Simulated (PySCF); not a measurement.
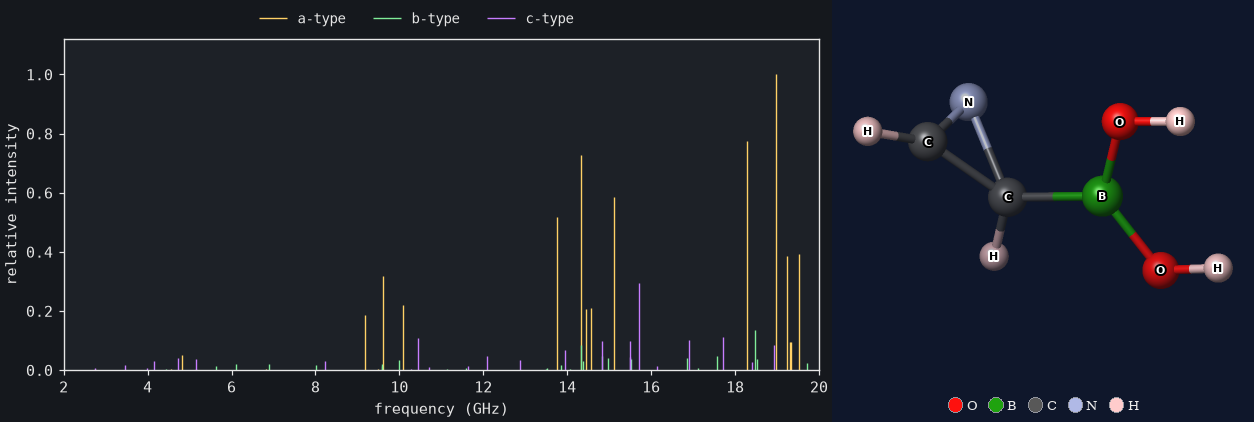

C₂H₄BNO₂, SMILES OB(O)[C@H]1C=N1. Simulated rotational absorption lines between 2 and 20 GHz at 1.5 K: rigid rotor with the equilibrium constants and dipole of one optimised conformer (PBE0-D3(BJ)/def2-SVP, PySCF), commonest isotopes; no centrifugal distortion, hyperfine structure, internal rotation or nuclear-spin weights; lines within 1 MHz of each other are summed. Lines of different type are drawn apart.

> What are the rotational constants, and what kind of rotor is it?

Rotational constants A, B, C = 7.800, 2.637, 2.180 GHz; Ray's κ = −0.84, an asymmetric top on the prolate side.

> Assign the strongest lines, as J(Ka,Kc).

| GHz | upper | lower | type | relative intensity |
| --- | --- | --- | --- | --- |
| 18.98 | 4(0,4) | 3(0,3) | a | 1.00 |
| 18.30 | 4(1,4) | 3(1,3) | a | 0.77 |
| 14.33 | 3(0,3) | 2(0,2) | a | 0.73 |
| 15.12 | 3(1,2) | 2(1,1) | a | 0.59 |
| 13.75 | 3(1,3) | 2(1,2) | a | 0.52 |
| 19.53 | 4(2,2) | 3(2,1) | a | 0.39 |
| 19.24 | 4(2,3) | 3(2,2) | a | 0.39 |
| 9.60 | 2(0,2) | 1(0,1) | a | 0.32 |

Known limits of this run: coarse grid, loose stop and no frequency check, small forces are noise and the end may be a saddle.

Timing: the PBE0-D3(BJ)/def2-SVP geometry optimisation behind this (10 atoms in its input) took 37 s on one thread of Arm Neoverse N1, with a peak memory of 0.42 GiB. The host was shared, so the time is rough.
